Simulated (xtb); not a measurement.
**Run report: CH₇BNP, geometry relaxation (part 1 of 3)**

- system: CH₇BNP, SMILES NCBP
- method: GFN2-xTB (xtb 6.7.1)

The geometry comes from this level: GFN2-xTB.

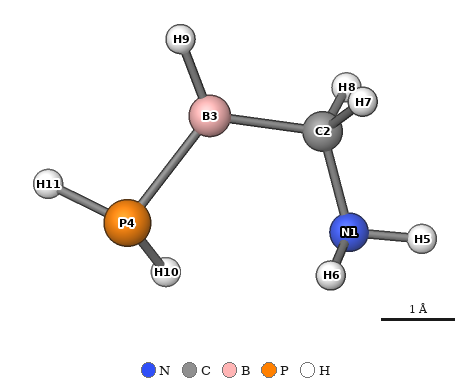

The structure as given in the input (ball-and-stick view, seen at a tilt; atoms are numbered from 1 in the order of the input).

**The input (geom.xyz)**
```
11
CH7BNP
N     -0.86333000     1.09860000    -0.50126000
C     -0.88953000     0.04666000     0.51666000
B      0.44934000    -0.78714000     0.59318000
P      1.88136000    -0.30708000    -0.49107000
H     -1.74780000     1.59630000    -0.53249000
H     -0.13990000     1.77578000    -0.27847000
H     -1.15049000     0.43527000     1.51863000
H     -1.71006000    -0.63434000     0.25671000
H      0.56958000    -1.61111000     1.41679000
H      1.22166000    -0.06248000    -1.67232000
H      2.37918000    -1.55046000    -0.82637000
```

**File .CHRG**
```
0
```

**File .UHF**
```
0
```

Command:
```bash
xtb geom.xyz --gfn 2 -o vtight | tee xtb.out
```

**The program's output**
```
* xtb version 6.7.1
   ID    Z sym.   atoms
    1    7 N      1
    2    6 C      2
    3    5 B      3
    4   15 P      4
    5    1 H      5-11

           -------------------------------------------------
          |                Calculation Setup                |
           -------------------------------------------------

          program call               : xtb geom.xyz --gfn 2 -o vtight
          coordinate file            : geom.xyz
          omp threads                :                     1

           -------------------------------------------------
          |                 G F N 2 - x T B                 |
           -------------------------------------------------

      * Hamiltonian:
        H0-scaling (s, p, d)           1.850000    2.230000    2.230000
        zeta-weighting                 0.500000
      * Dispersion:
        s8                             2.700000
        a1                             0.520000
        a2                             5.000000
        s9                             5.000000
      * Repulsion:
        kExp                           1.500000    1.000000
        rExp                           1.000000
      * Coulomb:
        alpha                          2.000000
        third order                    shell-resolved
        anisotropic                    true
        a3                             3.000000
        a5                             4.000000
        cn-shift                       1.200000
        cn-exp                         4.000000
        max-rad                        5.000000

          ...................................................
          :                      SETUP                      :
          :.................................................:
          :  # basis functions                  29          :
          :  # atomic orbitals                  28          :
          :  # shells                           16          :
          :  # electrons                        24          :
          :  max. iterations                   250          :
          :  Hamiltonian                  GFN2-xTB          :
          :  restarted?                      false          :
          :  GBSA solvation                  false          :
          :  PC potential                    false          :
          :  electronic temp.          300.0000000     K    :
          :  accuracy                    1.0000000          :
          :  -> integral cutoff          0.2500000E+02      :
          :  -> integral neglect         0.1000000E-07      :
          :  -> SCF convergence          0.1000000E-05 Eh   :
          :  -> wf. convergence          0.1000000E-03 e    :
          :  Broyden damping             0.4000000          :
          :  net charge                          0          :
          :  unpaired electrons                  0          :
          ...................................................

 iter      E             dE          RMSdq      gap      omega  full diag
   1    -12.2563383 -0.122563E+02  0.672E+00    3.89       0.0  T
   2    -12.3868161 -0.130478E+00  0.531E+00    1.38       1.0  T
   3    -12.4468343 -0.600182E-01  0.294E+00    3.43       1.0  T
   4    -12.4504625 -0.362822E-02  0.158E+00    2.55       1.0  T
   5    -12.4690732 -0.186107E-01  0.441E-01    3.07       1.0  T
   6    -12.4700375 -0.964263E-03  0.138E-01    3.02       1.0  T
   7    -12.4700473 -0.986573E-05  0.838E-02    3.01       1.0  T
   8    -12.4700875 -0.401293E-04  0.204E-02    2.99       1.5  T
   9    -12.4700885 -0.993409E-06  0.816E-03    2.98       3.7  T
  10    -12.4700890 -0.541827E-06  0.170E-03    2.98      17.8  T
  11    -12.4700890 -0.731449E-09  0.761E-04    2.98      39.6  T
  12    -12.4700890  0.189623E-08  0.571E-04    2.98      52.8  T

   *** convergence criteria satisfied after 12 iterations ***

         #    Occupation            Energy/Eh            Energy/eV
      -------------------------------------------------------------
         1        2.0000           -0.6396003             -17.4044
       ...           ...                  ...                  ...
         6        2.0000           -0.4917756             -13.3819
         7        2.0000           -0.4700261             -12.7901
         8        2.0000           -0.4524375             -12.3114
         9        2.0000           -0.4271510             -11.6234
        10        2.0000           -0.4184466             -11.3865
        11        2.0000           -0.3753996             -10.2151
        12        2.0000           -0.3652881              -9.9400 (HOMO)
        13                         -0.2556774              -6.9573 (LUMO)
        14                         -0.1736440              -4.7251
        15                         -0.1189853              -3.2378
        16                         -0.0226841              -0.6173
        17                          0.0229621               0.6248
       ...                                ...                  ...
        28                          1.0304466              28.0399
      -------------------------------------------------------------
                  HL-Gap            0.1096107 Eh            2.9827 eV
             Fermi-level           -0.3104828 Eh           -8.4487 eV

 SCC (total)                   0 d,  0 h,  0 min,  0.012 sec
 SCC setup                      ...        0 min,  0.000 sec (  1.071%)
 Dispersion                     ...        0 min,  0.000 sec (  0.629%)
 classical contributions        ...        0 min,  0.000 sec (  0.216%)
 integral evaluation            ...        0 min,  0.002 sec ( 13.810%)
 iterations                     ...        0 min,  0.006 sec ( 49.897%)
 molecular gradient             ...        0 min,  0.004 sec ( 32.630%)
 printout                       ...        0 min,  0.000 sec (  1.628%)

         :::::::::::::::::::::::::::::::::::::::::::::::::::::
         ::                     SUMMARY                     ::
         :::::::::::::::::::::::::::::::::::::::::::::::::::::
         :: total energy             -12.338018760149 Eh    ::
         :: gradient norm              0.000481165426 Eh/a0 ::
         :: HOMO-LUMO gap              2.982659163182 eV    ::
         ::.................................................::
         :: SCC energy               -12.470083997570 Eh    ::
         :: -> isotropic ES            0.030948189655 Eh    ::
         :: -> anisotropic ES          0.003587696880 Eh    ::
         :: -> anisotropic XC          0.008471120237 Eh    ::
         :: -> dispersion             -0.005682529140 Eh    ::
         :: repulsion energy           0.132065237421 Eh    ::
         :: add. restraining           0.000000000000 Eh    ::
         :: total charge              -0.000000000000 e     ::
         :::::::::::::::::::::::::::::::::::::::::::::::::::::

      -----------------------------------------------------------
     |                   =====================                   |
     |                        A N C O P T                        |
     |                   =====================                   |
     |               Approximate Normal Coordinate               |
     |                Rational Function Optimizer                |
      -----------------------------------------------------------
      -----------------------------------------------------------
     |                   =====================                   |
     |                        A N C O P T                        |
     |                   =====================                   |
     |               Approximate Normal Coordinate               |
     |                Rational Function Optimizer                |
      -----------------------------------------------------------

          ...................................................
          :                      SETUP                      :
          :.................................................:
          :   optimization level         verytight          :
          :   max. optcycles                   220          :
          :   ANC micro-cycles                  20          :
          :   degrees of freedom                27          :
          :.................................................:
          :   RF solver                   davidson          :
          :   write xtbopt.log                true          :
          :   linear?                        false          :
          :   energy convergence         0.1000000E-06 Eh   :
          :   grad. convergence          0.2000000E-03 Eh/α :
          :   maxmium RF displ.          1.0000000          :
          :   Hlow (freq-cutoff)         0.1000000E-01      :
          :   Hmax (freq-cutoff)         5.0000000          :
          :   S6 in model hess.         20.0000000          :
          ...................................................

generating ANC from exact Hessian ...
Using Lindh-Hessian (1995)
 Shifting diagonal of input Hessian by    8.4616317914517555E-003
 Lowest  eigenvalues of input Hessian
    0.000000    0.000000    0.000000    0.000000    0.000000    0.000000
    0.010000    0.011852    0.012997    0.019077    0.025454    0.026999
    0.036014    0.044507    0.055626    0.056000    0.062403    0.079498
 Highest eigenvalues
    0.871651    0.920409    1.034559    1.055152    1.334234    1.411975

........................................................................
.............................. CYCLE    1 ..............................
........................................................................

 iter      E             dE          RMSdq      gap      omega  full diag
   1    -12.4700890 -0.124701E+02  0.692E-05    2.98       0.0  T
   2    -12.4700890 -0.112017E-10  0.433E-05    2.98     696.0  T
   3    -12.4700890 -0.976641E-11  0.239E-05    2.98    1259.9  T
     SCC iter.                  ...        0 min,  0.002 sec
     gradient                   ...        0 min,  0.004 sec
 * total energy  :   -12.3380188 Eh     change       -0.3264311E-08 Eh
   gradient norm :     0.0004819 Eh/α   predicted     0.0000000E+00 (-100.00%)
   displ. norm   :     0.0142185 α      lambda       -0.1919697E-05
   maximum displ.:     0.0113928 α      in ANC's #2, #1, #9, ...

........................................................................
.............................. CYCLE    2 ..............................
........................................................................

 iter      E             dE          RMSdq      gap      omega  full diag
   1    -12.4701889 -0.124702E+02  0.175E-02    2.98       0.0  T
   2    -12.4701890 -0.870010E-07  0.935E-03    2.98       3.2  T
   3    -12.4701889  0.558009E-07  0.400E-03    2.98       7.5  T
   4    -12.4701890 -0.734466E-07  0.113E-03    2.98      26.6  T
   5    -12.4701890 -0.490515E-08  0.291E-04    2.98     103.5  T
   6    -12.4701890 -0.984528E-10  0.138E-04    2.98     218.4  T
     SCC iter.                  ...        0 min,  0.003 sec
     gradient                   ...        0 min,  0.004 sec
 * total energy  :   -12.3380201 Eh     change       -0.1386191E-05 Eh
   gradient norm :     0.0003096 Eh/α   predicted    -0.9608742E-06 ( -30.68%)
   displ. norm   :     0.0109666 α      lambda       -0.7803487E-06
   maximum displ.:     0.0092764 α      in ANC's #2, #1, #7, ...

........................................................................
.............................. CYCLE    3 ..............................
........................................................................

 iter      E             dE          RMSdq      gap      omega  full diag
   1    -12.4701864 -0.124702E+02  0.128E-02    2.98       0.0  T
   2    -12.4701864 -0.730764E-08  0.761E-03    2.98       4.0  T
   3    -12.4701864  0.730070E-08  0.139E-03    2.98      21.7  T
   4    -12.4701864 -0.999447E-08  0.518E-04    2.98      58.2  T
   5    -12.4701864 -0.179643E-10  0.293E-04    2.98     103.0  T
     SCC iter.                  ...        0 min,  0.003 sec
     gradient                   ...        0 min,  0.004 sec
 * total energy  :   -12.3380209 Eh     change       -0.7817322E-06 Eh
   gradient norm :     0.0001982 Eh/α   predicted    -0.3915886E-06 ( -49.91%)
   displ. norm   :     0.0095613 α      lambda       -0.3812962E-06
   maximum displ.:     0.0086077 α      in ANC's #2, #1, #4, ...

........................................................................
.............................. CYCLE    4 ..............................
........................................................................

 iter      E             dE          RMSdq      gap      omega  full diag
   1    -12.4701395 -0.124701E+02  0.817E-03    2.98       0.0  T
   2    -12.4701395 -0.598987E-08  0.477E-03    2.98       6.3  T
   3    -12.4701395 -0.957737E-09  0.705E-04    2.98      42.8  T
   4    -12.4701395  0.266862E-10  0.413E-04    2.98      73.1  T
     SCC iter.                  ...        0 min,  0.003 sec
     gradient                   ...        0 min,  0.004 sec
 * total energy  :   -12.3380213 Eh     change       -0.3601353E-06 Eh
   gradient norm :     0.0001657 Eh/α   predicted    -0.1890115E-06 ( -47.52%)
   displ. norm   :     0.0078109 α      lambda       -0.2655098E-06
   maximum displ.:     0.0070050 α      in ANC's #2, #6, #7, ...

........................................................................
.............................. CYCLE    5 ..............................
........................................................................

 iter      E             dE          RMSdq      gap      omega  full diag
   1    -12.4701205 -0.124701E+02  0.111E-02    2.98       0.0  T
   2    -12.4701206 -0.388807E-08  0.671E-03    2.98       4.5  T
   3    -12.4701206  0.198295E-09  0.644E-04    2.98      46.8  T
   4    -12.4701206 -0.975508E-09  0.289E-04    2.98     104.4  T
     SCC iter.                  ...        0 min,  0.003 sec
     gradient                   ...        0 min,  0.004 sec
 * total energy  :   -12.3380215 Eh     change       -0.2352210E-06 Eh
   gradient norm :     0.0001713 Eh/α   predicted    -0.1340239E-06 ( -43.02%)
   displ. norm   :     0.0063019 α      lambda       -0.1519790E-06
   maximum displ.:     0.0056061 α      in ANC's #2, #6, #1, ...

........................................................................
.............................. CYCLE    6 ..............................
........................................................................

 iter      E             dE          RMSdq      gap      omega  full diag
   1    -12.4701458 -0.124701E+02  0.460E-03    2.98       0.0  T
   2    -12.4701458 -0.244738E-08  0.274E-03    2.98      11.0  T
   3    -12.4701458  0.172593E-09  0.520E-04    2.98      58.0  T
   4    -12.4701458 -0.622089E-09  0.203E-04    2.98     148.6  T
     SCC iter.                  ...        0 min,  0.002 sec
     gradient                   ...        0 min,  0.004 sec
 * total energy  :   -12.3380217 Eh     change       -0.1816272E-06 Eh
   gradient norm :     0.0001076 Eh/α   predicted    -0.7695390E-07 ( -57.63%)
   displ. norm   :     0.0057882 α      lambda       -0.1044430E-06
   maximum displ.:     0.0046998 α      in ANC's #2, #1, #6, ...

........................................................................
.............................. CYCLE    7 ..............................
........................................................................

 iter      E             dE          RMSdq      gap      omega  full diag
   1    -12.4701682 -0.124702E+02  0.520E-03    2.98       0.0  T
   2    -12.4701682 -0.238800E-08  0.306E-03    2.98       9.8  T
   3    -12.4701682  0.784590E-09  0.621E-04    2.98      48.6  T
   4    -12.4701682 -0.109051E-08  0.201E-04    2.98     149.8  T
     SCC iter.                  ...        0 min,  0.002 sec
     gradient                   ...        0 min,  0.004 sec
 * total energy  :   -12.3380218 Eh     change       -0.1147882E-06 Eh
   gradient norm :     0.0000304 Eh/α   predicted    -0.5152444E-07 ( -55.11%)
   displ. norm   :     0.0045931 α      lambda       -0.4690233E-07
   maximum displ.:     0.0036779 α      in ANC's #2, #1, #6, ...

........................................................................
.............................. CYCLE    8 ..............................
........................................................................
```

The xtb run behind this (11 atoms in its input) took 0.16 s of wall time on one thread of Intel Xeon at 2.5 GHz (Skylake/Cascade Lake). The host was shared with other jobs.
